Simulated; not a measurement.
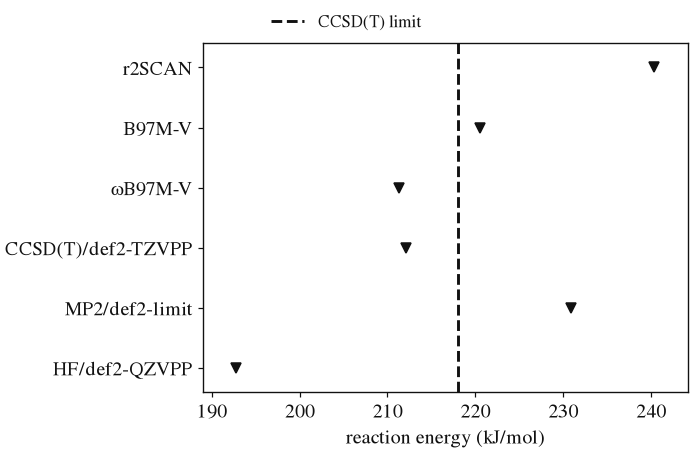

Electronic reaction energy of CH₇BSi (CB[SiH3]) → CH₅B (BC) + SiH₂ ([SiH2]) [singlet] (SMILES in brackets) at several levels (functionals in def2-TZVPP unless a basis is named), isolated molecules at PBE0-D4 triple-zeta geometries, minima by their frequencies, no zero-point or thermal terms. The line is frozen-core CCSD(T) at the basis limit (MP2 extrapolated from triple and quadruple zeta, plus CCSD(T) less MP2 in a smaller set). No dispersion term is added to r2SCAN. The distance of CCSD(T)/def2-TZVPP to the limit includes basis error. The limit lies 5.9 kJ/mol from CCSD(T)/def2-TZVPP, so the line itself is uncertain by a part of that.

Which level comes closest to the line (CCSD(T) limit), and which misses most?

Answer. Closest B97M-V (220.6 kJ/mol), against 218.0 kJ/mol; farthest HF/def2-QZVPP (192.8 kJ/mol).

What range do the values span, the line included?

Answer. From 192.8 kJ/mol (HF/def2-QZVPP) to 240.4 kJ/mol (r2SCAN).
